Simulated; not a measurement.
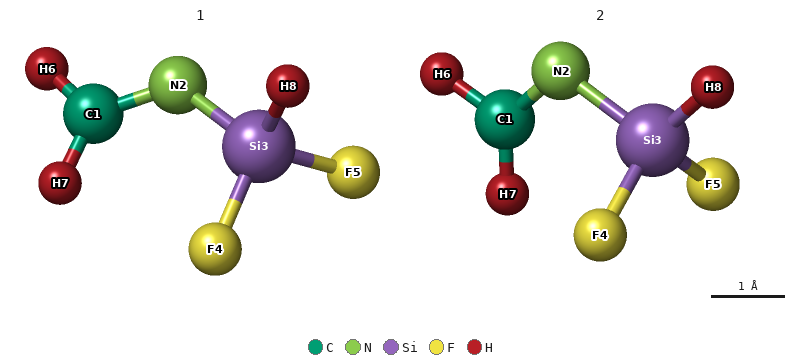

Two geometries of CH$_{3}$F$_{2}$NSi (coarse preliminary run), drawn at one scale. One is the start of a relaxation, the other its converged end. Style: ball-and-stick. Shown from a free direction.

All numbers below come from RKS PBE-D4/def2-SVP. Settings: force threshold 0.03 eV/Å; at most 200 steps.

Q: Which one is relaxed?

A: Structure 1 is the relaxed one. The start comes from a force field. Over 13 accepted moves (15 points after the start) the energy falls by 0.404 eV. Largest force component: 3.9 eV/Å at the start, 0.0086 eV/Å at the end. The line search rejected the trial steps at points 2, 12 of the run, counted from 0. The atom that moves furthest after the best rigid fit is H7 (0.95 Å). Largest moves by element: H 0.95 Å, F 0.62 Å, N 0.56 Å, C 0.18 Å, Si 0.17 Å. Among the contacts that change: Si3–H8 1.410 → 1.486 Å, C1–H6 1.167 → 1.115 Å, C1–H7 1.069 → 1.119 Å, C1–N2 1.312 → 1.275 Å. Among the angles between lasting bonds that change: C1–N2–Si3 113.1° → 125.8°, N2–C1–H6 113.9° → 120.2°, N2–Si3–F4 106.6° → 112.3°. Among other motions, groups turn about N2–Si3 by about 60°. The run took 26 s on 2 threads of Arm Neoverse V1 (shared host).
